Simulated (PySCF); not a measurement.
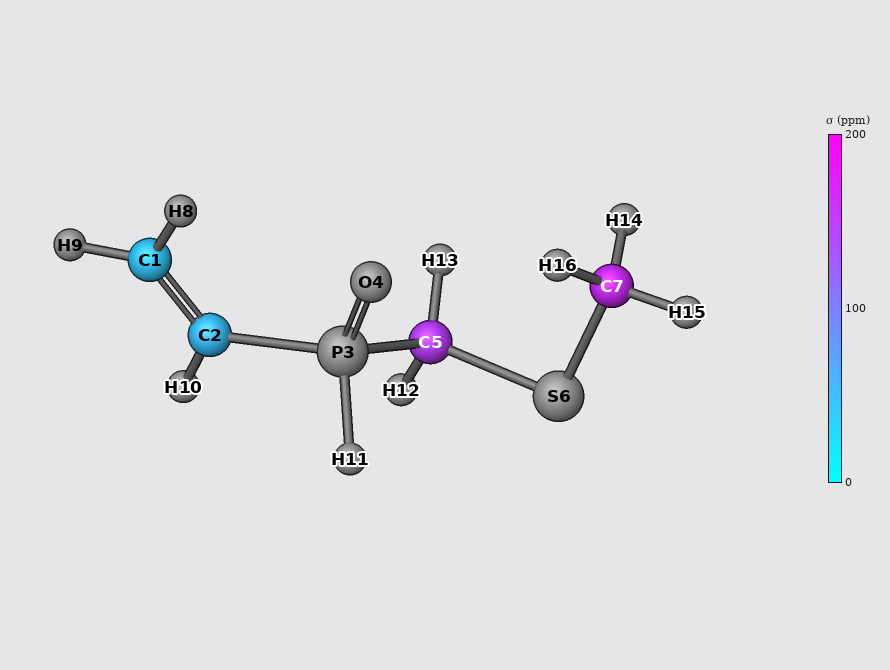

Atoms are coloured by their isotropic NMR shieldings (C only, the others grey). Computed geometry: GFN2-xTB optimisation. No frequency run is at hand to confirm it as a minimum. Method: GIAO PBE0/pcSseg-1 NMR shielding, non-relativistic, gas phase (PySCF 2.14.0).

Give the isotropic NMR shieldings of the C atoms atom by atom.

```json
{"atom": "C1", "σ (ppm)": "42.7"}
{"atom": "C2", "σ (ppm)": "47.3"}
{"atom": "C5", "σ (ppm)": "149.8"}
{"atom": "C7", "σ (ppm)": "165.3"}
```

The geometry is semi-empirical. Around P such bond lengths and angles can be off by a tenth of an ångström or more and by several degrees, and values that hang on the shape move with them.

Time and hardware: the PBE0/pcSseg-1 NMR shielding run behind this (16 atoms in its input) took 73 s of wall time on one thread (processor not recorded).
